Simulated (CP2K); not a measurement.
**Near-edge X-ray absorption of aniline by TDDFT**

Aim: the absorption lines of gas-phase aniline (C K edge), atom by atom, and how they depend on functional, basis and the core-level correction.

Main program and level: CP2K 2026.2; linear-response TDDFT with core-valence separation, all-electron GAPW.

**1. Set-up**

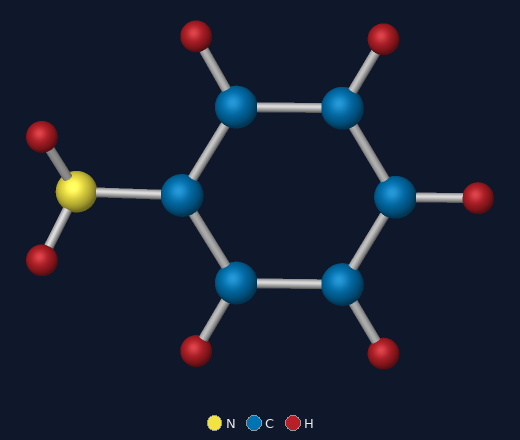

Start, viewed tilted; nitrogen yellow, carbon blue, hydrogen red.

Bond lengths: N1–C2 1.400 Å, C2–C3 1.397 Å, C3–C4 1.397 Å, C4–C5 1.393 Å, C5–C6 1.393 Å, C2–C7 1.397 Å, C6–C7 1.398 Å, N1–H8 1.015 Å, N1–H9 1.015 Å, C3–H10 1.087 Å, C4–H11 1.087 Å, C5–H12 1.087 Å, C6–H13 1.087 Å, C7–H14 1.086 Å. Angles: N1–C2–C3 120.3°, N1–C2–C7 120.3°, C3–C2–C7 118.6°, C2–N1–H8 113.6°, C2–N1–H9 113.6°, H8–N1–H9 112.3°, C2–C3–C4 120.7°, C2–C3–H10 120.2°, C4–C3–H10 119.1°, C3–C4–C5 120.0°, C3–C4–H11 119.9°, C5–C4–H11 120.1°, C4–C5–C6 119.7°, C4–C5–H12 120.1°.

**2. Relaxing the start structure**

The start structure is a rough guess, built from the bonding pattern.

run.inp reads:

```
&GLOBAL
  PROJECT mol
  RUN_TYPE GEO_OPT
  PRINT_LEVEL LOW
  PREFERRED_DIAG_LIBRARY SCALAPACK
&END GLOBAL
&MOTION
  &GEO_OPT
    OPTIMIZER BFGS
    MAX_ITER 60
    MAX_FORCE 6.0E-4
    MAX_DR 6.0E-3
    RMS_DR 3.0E-3
  &END GEO_OPT
&END MOTION
&FORCE_EVAL
  &DFT
    BASIS_SET_FILE_NAME BASIS_MOLOPT_UZH
    POTENTIAL_FILE_NAME POTENTIAL_UZH
    CHARGE 0
    &MGRID
      CUTOFF 320
      REL_CUTOFF 40
    &END MGRID
    &SCF
      EPS_SCF 1.0E-6
      MAX_SCF 60
    &END SCF
    &XC
      &XC_FUNCTIONAL PBE
      &END XC_FUNCTIONAL
    &END XC
  &END DFT
  &SUBSYS
    &CELL
      ABC 13 13 13
      PERIODIC XYZ
    &END CELL
    &TOPOLOGY
      &CENTER_COORDINATES
      &END CENTER_COORDINATES
    &END TOPOLOGY
    &COORD
      N     2.272000   -0.356900    0.317200
      C     0.914000   -0.118600    0.072700
      C     0.307000    1.047500    0.546400
      C    -1.070200    1.241500    0.410500
      C    -1.860100    0.248700   -0.164300
      C    -1.274400   -0.943000   -0.584600
      C     0.103400   -1.131500   -0.446200
      H     2.684800   -1.039400   -0.310400
      H     2.827800    0.489600    0.386100
      H     0.903600    1.818100    1.026800
      H    -1.525600    2.161300    0.767000
      H    -2.932100    0.395000   -0.265400
      H    -1.889600   -1.732800   -1.006900
      H     0.539200   -2.079600   -0.748800
    &END COORD
    &KIND N
      BASIS_SET TZV2P-MOLOPT-PBE-GTH-q5
      POTENTIAL GTH-PBE-q5
    &END KIND
    &KIND C
      BASIS_SET TZV2P-MOLOPT-PBE-GTH-q4
      POTENTIAL GTH-PBE-q4
    &END KIND
    &KIND H
      BASIS_SET TZV2P-MOLOPT-PBE-GTH-q1
      POTENTIAL GTH-PBE-q1
    &END KIND
  &END SUBSYS
&END FORCE_EVAL
```

The run is started by

```
$ OMP_NUM_THREADS=4 cp2k.psmp -i run.inp -o run.out
```

Numbers of over 12 decimals in the logs are rounded to 6 here.

The log of the run:

```text
 [... set-up and first SCF ...]
    15 DIIS/Diag.  0.87E-06    1.1     0.00000049       -48.2353656735 -9.68E-12
  *** SCF run converged in    15 steps ***
  Electronic density on regular grids:        -36.0000000000       -0.0000000000
  Core density on regular grids:               35.9999999973       -0.0000000027
  Total charge density on r-space grids:       -0.0000000027
  Total charge density g-space grids:          -0.0000000027
  Overlap energy of the core charge distribution:               3.27146e-06
[...]
Total charge density on r-space grids:       -0.0000000026
  Total charge density g-space grids:          -0.0000000026
  Overlap energy of the core charge distribution:               2.96486e-06
  Self energy of the core charge distribution:               -114.681934
  Core Hamiltonian energy:                                     35.862559
  Hartree energy:                                              46.067758
  Exchange-correlation energy:                                -15.485234
  Total energy:                                               -48.236847
 ENERGY| Total FORCE_EVAL ( QS ) energy [hartree]            -48.236847
```

The job ended after 2.6 min (4 threads of Arm Neoverse V1, shared host; peak memory 1.3 GiB).

The optimisation converged. Bond lengths (Å): N1–C2 1.399, C2–C3 1.407, C2–C7 1.407, C3–C4 1.394, C4–C5 1.399, C5–C6 1.399, C6–C7 1.395, N–H 1.016, C–H 1.089 to 1.092.

**3. C K edge, PBEh(45%), aug-cc-pVDZ**

One atom of each bonding pattern is excited: C2 (bonded to 2 C and N), C3 (bonded to 2 C and H), counted 2 times, C4 (bonded to 2 C and H), counted 2 times and C5 (bonded to 2 C and H).

run.inp reads:

```
&GLOBAL
  PROJECT mol
  RUN_TYPE ENERGY
  PRINT_LEVEL LOW
  PREFERRED_DIAG_LIBRARY SCALAPACK
&END GLOBAL
&FORCE_EVAL
  &DFT
    BASIS_SET_FILE_NAME EMSL_BASIS_SETS
    POTENTIAL_FILE_NAME POTENTIAL
    AUTO_BASIS RI_XAS MEDIUM
    CHARGE 0
    &MGRID
      CUTOFF 300
      REL_CUTOFF 50
      NGRIDS 5
    &END MGRID
    &QS
      METHOD GAPW
    &END QS
    &POISSON
      PERIODIC NONE
      PSOLVER WAVELET
    &END POISSON
    &SCF
      SCF_GUESS ATOMIC
      EPS_SCF 1.0E-07
      MAX_SCF 60
    &END SCF
    &XC
      &XC_FUNCTIONAL
        &HYB_GGA_XC_PBEH
          _BETA 0.45
        &END HYB_GGA_XC_PBEH
      &END XC_FUNCTIONAL
      &HF
        FRACTION 0.45
        &MEMORY
          MAX_MEMORY 6000
        &END MEMORY
      &END HF
    &END XC
    &XAS_TDP
      &DONOR_STATES
        DEFINE_EXCITED BY_INDEX
        ATOM_LIST 2 3 4 5
        STATE_TYPES 1s 1s 1s 1s
        N_SEARCH 7
        LOCALIZE
      &END DONOR_STATES
      TAMM_DANCOFF T
      N_EXCITED 30
      GRID C 150 200
      &KERNEL
        RI_REGION 3
        &XC_FUNCTIONAL
          &HYB_GGA_XC_PBEH
            _BETA 0.45
          &END HYB_GGA_XC_PBEH
        &END XC_FUNCTIONAL
        &EXACT_EXCHANGE
          FRACTION 0.45
        &END EXACT_EXCHANGE
      &END KERNEL
    &END XAS_TDP
    &LOCALIZE
    &END LOCALIZE
  &END DFT
  &SUBSYS
    &CELL
      ABC 14 14 14
      PERIODIC NONE
    &END CELL
    &TOPOLOGY
      &CENTER_COORDINATES
      &END CENTER_COORDINATES
    &END TOPOLOGY
    &COORD
      N     2.282887   -0.328891    0.292438
      C     0.908879   -0.133378    0.115348
      C     0.295179    1.054412    0.554358
      C    -1.082421    1.227761    0.426814
      C    -1.880013    0.225896   -0.136880
      C    -1.273694   -0.957951   -0.570089
      C     0.103772   -1.141071   -0.446660
      H     2.707795   -1.014043   -0.325039
      H     2.835677    0.520518    0.357508
      H     0.907376    1.841816    0.997793
      H    -1.535473    2.158382    0.770521
      H    -2.955497    0.366331   -0.236285
      H    -1.878966   -1.749844   -1.012438
      H     0.564500   -2.069940   -0.787389
    &END COORD
    &KIND N
      BASIS_SET aug-cc-pVDZ
      POTENTIAL ALL
    &END KIND
    &KIND C
      BASIS_SET aug-cc-pVDZ
      POTENTIAL ALL
    &END KIND
    &KIND H
      BASIS_SET aug-cc-pVDZ
      POTENTIAL ALL
    &END KIND
  &END SUBSYS
&END FORCE_EVAL
```

The log of the run:

```text
[banner, memory and clock lines left out]
 [... set-up lines ...]
 [... banner ...]
 TOTAL NUMBERS AND MAXIMUM NUMBERS
  Total number of            - Atomic kinds:                                   3
                             - Atoms:                                         14
                             - Shell sets:                                    91
                             - Shells:                                        98
                             - Primitive Cartesian functions:                168
                             - Cartesian basis functions:                    238
                             - Spherical basis functions:                    224
  Maximum angular momentum of the orbital basis functions:                     2
 SCF PARAMETERS         Density guess:                                    ATOMIC
                        max_scf:                                              60
                        max_scf_history:                                       0
                        max_diis:                                              4
                        eps_scf:                                        1.00E-07
                        eps_scf_history:                                0.00E+00
                        eps_diis:                                       1.00E-01
                        eps_eigval:                                     1.00E-05
                        level_shift [a.u.]:                             0.000000
                        Mixing method:                           DIRECT_P_MIXING
                        No outer SCF
 Extrapolation method: initial_guess
 Number of electrons:                                                         50
 Number of occupied orbitals:                                                 25
 Number of molecular orbitals:                                                25
 Number of orbital functions:                                                224
 Number of independent orbital functions:                                    224
 SCF WAVEFUNCTION OPTIMIZATION
  Step     Update method      Time    Convergence         Total energy    Change
     1 P_Mix/Diag. 0.40E+00   14.9     5.49631806      -289.5699706459 -2.90E+02
     2 P_Mix/Diag. 0.40E+00    3.0     3.26875276      -288.4026048913  1.17E+00
     3 P_Mix/Diag. 0.40E+00    3.0     1.99986384      -287.8698021370  5.33E-01
     4 P_Mix/Diag. 0.40E+00    3.0     1.22187380      -287.6150894650  2.55E-01
     5 P_Mix/Diag. 0.40E+00    2.9     0.74553551      -287.4864202197  1.29E-01
     6 P_Mix/Diag. 0.40E+00    2.9     0.45413142      -287.4181687202  6.83E-02
     7 P_Mix/Diag. 0.40E+00    2.9     0.27603105      -287.3805412230  3.76E-02
     8 P_Mix/Diag. 0.40E+00    2.9     0.16734245      -287.3592037838  2.13E-02
     9 P_Mix/Diag. 0.40E+00    2.9     0.10115391      -287.3468656441  1.23E-02
    10 P_Mix/Diag. 0.40E+00    3.0     0.06094801      -287.3396378216  7.23E-03
    11 DIIS/Diag.  0.45E-03    3.0     0.03594559      -287.3353675965  4.27E-03
    12 DIIS/Diag.  0.15E-04    2.9     0.00006808      -287.3290663048  6.30E-03
    13 DIIS/Diag.  0.50E-05    2.9     0.00003822      -287.3290663056 -8.68E-10
    14 DIIS/Diag.  0.39E-05    2.9     0.00001730      -287.3290663057 -3.72E-11
    15 DIIS/Diag.  0.74E-06    3.0     0.00000492      -287.3290663057 -2.50E-11
    16 DIIS/Diag.  0.23E-06    3.0     0.00000072      -287.3290663057 -3.35E-12
    17 DIIS/Diag.  0.16E-06    2.9     0.00000030      -287.3290663057  3.98E-13
    18 DIIS/Diag.  0.49E-07    3.1     0.00000011      -287.3290663057 -6.25E-13
    19 DIIS/Diag.  0.15E-07    3.1     0.00000002      -287.3290663057  2.27E-13
  *** SCF run converged in    19 steps ***
  Electronic density on regular grids:        -36.9225279354       13.0774720646
  Core density on regular grids:               50.0000000000       -0.0000000000
  Hard and soft densities (Lebedev):         -280.0683188814     -266.9908464181
  Total Rho_soft + Rho1_hard - Rho1_soft      -50.0000003987
  Total charge density (r-space):              -0.0000003987
  Total Rho_soft + Rho0_soft (g-space):        -0.0000004715
  Overlap energy of the core charge distribution:               1.14454e-05
  Self energy of the core charge distribution:               -232.349374
  Core Hamiltonian energy:                                    -47.997913
  Hartree energy:                                              91.793418
  Exchange-correlation energy:                                 -9.495933
  Hartree-Fock Exchange energy:                               -18.083826
  GAPW| Exc from hard and soft atomic rho1:                   -14.181002
  GAPW| local Eh = 1 center integrals:                        -57.014449
  Total energy:                                              -287.329066
  !===========================================================================!
  !                              XAS TDP                                      !
  !    Starting TDDFPT driven X-rays absorption spectroscopy calculations     !
  !===========================================================================!
  # Create and initialize the XAS_TDP environment
 LOCALIZE| The spread relative to a set of orbitals is computed
 LOCALIZE| Orbitals to be localized: Those with index between          1 and        7
 LOCALIZE| Spread defined by the Berry phase operator
 LOCALIZE| Optimal unitary transformation generated by Jacobi algorithm
  XAS_TDP| Reference calculation: Restricted Closed-Shell Kohn-Sham
  XAS_TDP| Tamm-Dancoff Approximation (TDA): On
  XAS_TDP| Transition Dipole Representation: VELOCITY
  XAS_TDP| EPS_PGF_XAS: 1.0E-05 (= EPS_PGF_ORB)
  XAS_TDP| EPS_FILTER: 1.0E-10
  XAS_TDP| Radial Grid(s) Info: Kind,  na,  nr
                                   C, 150, 200
  XAS_TDP| RI Region's Radius:  3.00 Ang
  XAS_TDP| XC Kernel Functional(s) used for the kernel:
 [... set-up lines ...]
  XAS_TDP| Exact Exchange Kernel: Yes
  EXACT_EXCHANGE| Scale: 0.450
  EXACT_EXCHANGE| Potential : Coulomb
  EXACT_EXCHANGE| EPS_SCREENING: 1.0E-08
  XAS_TDP| Overlap matrix occupation:  1.00
  # Localizing core orbitals for better identification
    Spread Functional     sum_in -w_i ln(|z_in|^2)    sum_in w_i(1-|z_in|^2)
                          sum_in w_i(1-|z_in|^2)/n
    Initial Spread (Berry) :                 0.9191475058        0.9179039746
                                             0.1311291392
    Localization by iterative Jacobi rotation
    Localization  for spin   1 converged in      3 iterations
    Spread Functional     sum_in -w_i ln(|z_in|^2)    sum_in w_i(1-|z_in|^2)
                          sum_in w_i(1-|z_in|^2)/n
    Total Spread (Berry) :                   0.6615903258        0.6609967616
                                             0.0944281088
  # Diagonalize localized MOs wrt the KS matrix in the subspace of each excited
    atom for better donor state identification.
  # Assign the relevant subset of the    7  lowest energy MOs to excited atoms
                    Associated    Associated        Distance to   MO spread (Ang^2)
  Spin  MO index    atom index     atom kind    MO center (Ang)   -w_i ln(|z_ij|^2)
     1         2             2             C          6.309E-05           2.756E-02
     1         4             4             C          6.703E-06           2.757E-02
     1         6             3             C          1.101E-05           2.757E-02
     1         7             5             C          3.070E-06           2.757E-02
  # Integrating the xc kernel on the atomic grids ...
      Excited atom, natoms in RI_REGION:
                 2                   11
                 3                   10
                 4                    9
                 5                    9
  # Computing the RI 3-center Coulomb integrals ...
  # Computing the RI 3-center Exchange integrals for batch    1(/   2) of 2 atoms of kind: C
  # Start of calculations for donor state of type 1s for atom   3 of kind C
    The following localized MO(s) have been associated with the donor state(s)
    based on the overlap with the components of a minimal STO basis:
                                             Spin   MO index     overlap(sum)
                                                1          6          0.97562
    The next best overlap for spin 1 is 0.00000 for MO with index    1
    Mulliken population analysis retricted to the associated MO(s) yields:
                                                  Spin  MO index     charge
                                                     1         6      0.974
    Calculations done:
    First singlet XAS excitation energy (eV):                281.570184
  # Start of calculations for donor state of type 1s for atom   4 of kind C
    The following localized MO(s) have been associated with the donor state(s)
    based on the overlap with the components of a minimal STO basis:
                                             Spin   MO index     overlap(sum)
                                                1          4          0.97824
    The next best overlap for spin 1 is 0.00000 for MO with index    1
    Mulliken population analysis retricted to the associated MO(s) yields:
                                                  Spin  MO index     charge
                                                     1         4      0.977
    Calculations done:
    First singlet XAS excitation energy (eV):                281.419719
  # Computing the RI 3-center Exchange integrals for batch    2(/   2) of 2 atoms of kind: C
  # Start of calculations for donor state of type 1s for atom   2 of kind C
    The following localized MO(s) have been associated with the donor state(s)
    based on the overlap with the components of a minimal STO basis:
                                             Spin   MO index     overlap(sum)
                                                1          2          0.97749
    The next best overlap for spin 1 is 0.00000 for MO with index    1
    Mulliken population analysis retricted to the associated MO(s) yields:
                                                  Spin  MO index     charge
                                                     1         2      0.976
    Calculations done:
    First singlet XAS excitation energy (eV):                282.685816
  # Start of calculations for donor state of type 1s for atom   5 of kind C
    The following localized MO(s) have been associated with the donor state(s)
    based on the overlap with the components of a minimal STO basis:
                                             Spin   MO index     overlap(sum)
                                                1          7          0.97683
    The next best overlap for spin 1 is 0.00000 for MO with index    1
    Mulliken population analysis retricted to the associated MO(s) yields:
                                                  Spin  MO index     charge
                                                     1         7      0.975
    Calculations done:
    First singlet XAS excitation energy (eV):                281.684456
  !===========================================================================!
  !     End of TDDFPT driven X-rays absorption spectroscopy calculations      !
  !===========================================================================!
 ENERGY| Total FORCE_EVAL ( QS ) energy [hartree]           -287.329066
```

Run time: 85 s. Hardware: 4 threads; peak memory 3 GiB.

224 basis functions. The leading line of an atom is its first one with 35 % of the strongest within 2.5 eV of its lowest line over the strength cut. The first lines with a strength over 0.0015, states within 0.01 eV together:

| atom | energy (eV) | states | strength, one atom |
| --- | --- | --- | --- |
| C2 (bonded to 2 C and N) | 282.69 | 1 | 0.0617 |
|  | 286.18 | 2 | 0.0031 |
|  | 286.83 | 1 | 0.0039 |
|  | 287.63 | 2 | 0.0036 |
|  | 288.24 | 1 | 0.0020 |
|  | 288.64 | 1 | 0.0083 |
|  | 289.03 | 1 | 0.0032 |
| C3 (bonded to 2 C and H), 2 alike | 281.57 | 1 | 0.0458 |
|  | 283.92 | 1 | 0.0108 |
|  | 284.69 | 1 | 0.0021 |
|  | 284.96 | 1 | 0.0018 |
|  | 285.46 | 1 | 0.0019 |
|  | 285.78 | 1 | 0.0021 |
|  | 285.80 | 1 | 0.0035 |
| C4 (bonded to 2 C and H), 2 alike | 281.42 | 1 | 0.0534 |
|  | 284.17 | 1 | 0.0104 |
|  | 285.95 | 1 | 0.0035 |
|  | 285.99 | 1 | 0.0030 |
|  | 287.00 | 1 | 0.0067 |
|  | 287.82 | 1 | 0.0019 |
|  | 288.01 | 1 | 0.0029 |
| C5 (bonded to 2 C and H) | 281.68 | 1 | 0.0501 |
|  | 283.92 | 1 | 0.0093 |
|  | 284.72 | 1 | 0.0015 |
|  | 285.70 | 1 | 0.0026 |
|  | 285.72 | 1 | 0.0021 |
|  | 286.56 | 1 | 0.0044 |
|  | 286.75 | 1 | 0.0054 |

On this uncorrected scale the thresholds (GW2X ionisation energy less its shift, from the run below) lie at C2 287.1, C3 285.8, C4 286.0 and C5 285.7 eV; lines above them are discretised continuum.

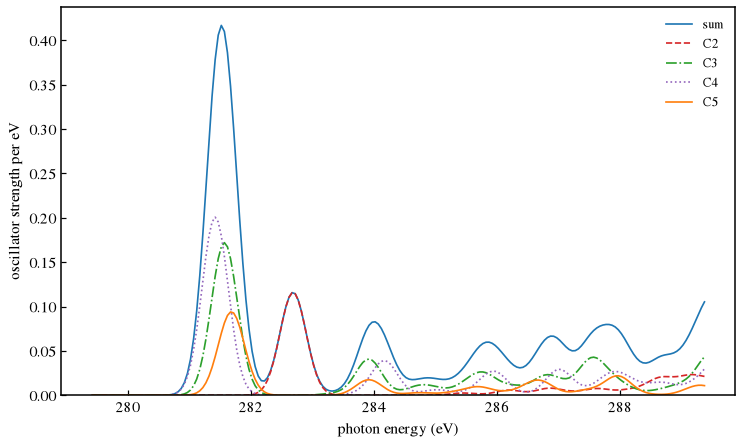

The C K spectrum of all atoms, Gaussian full width 0.5 eV.

(Part 1 of 2 ends here.)

[Banner, clock and machine lines of the logs are left out without a mark of their own.]

[Logs are printed without paths, hosts, clocks, repeated set-up lines and the standing remarks that a program may print on its own settings, such as how far it seeks lower states.]

[Hosts, paths, dates, database ids (printed as entryN), source tags and the programs' standing remarks are cut or masked in the printed files.]
